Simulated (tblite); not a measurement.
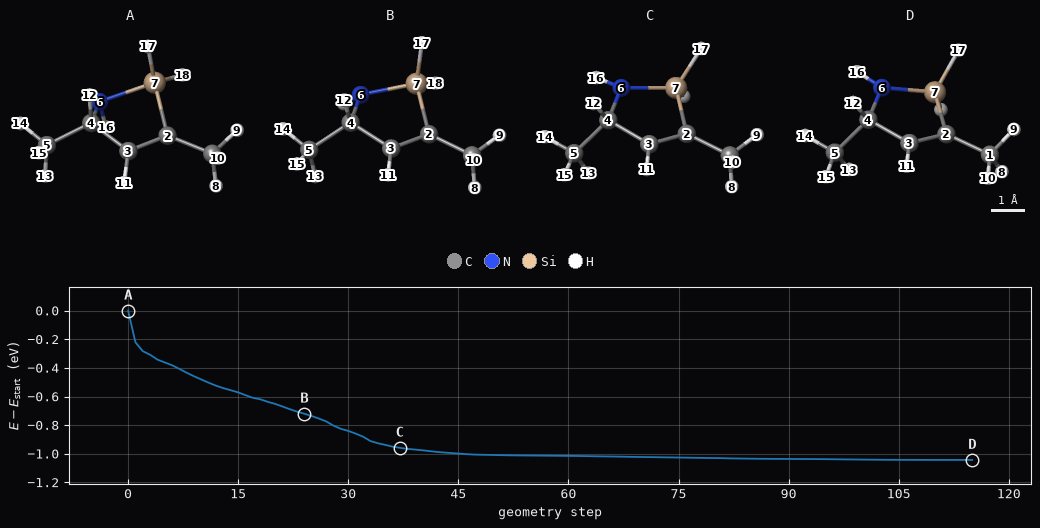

Frames of a relaxation of C5H11NSi, marked on the history of the run. The picture is a ball-and-stick view, seen from a free direction.

The calculation used GFN2-xTB geometry optimisation, gas phase (tblite 0.8.0). 

Q: What happens along the run?

A: The largest move after the best rigid fit is that of H16, 2.08 Å. Largest moves by element: H 2.08 Å, N 0.77 Å, Si 0.49 Å, C 0.46 Å. Among the contacts that change: N6–Si7 1.833 → 1.713 Å, Si7–H18 1.430 → 1.473 Å, C1–H10 1.128 → 1.089 Å, N6–H16 1.040 → 1.005 Å. Among the angles between lasting bonds that change: Si7–N6–H16 103.2° → 126.7°, C4–N6–Si7 94.5° → 116.0°, C4–N6–H16 105.8° → 114.8°. Among other motions, torsion angles change about C1–C2 by about 60°, C3–C4 by about 45°, C2–Si7 by about 30°. After 115 geometry steps the energy has fallen by 1.043 eV. Cost: 0.71 s on 1 thread of Arm Neoverse V2, with other jobs on the host. From step 0 to 24: H16 moves most (0.99 Å), energy −0.720 eV. From step 24 to 37: H16 moves most (0.98 Å), energy −0.238 eV. From step 37 to 115: H8 moves most (0.65 Å), energy −0.085 eV.
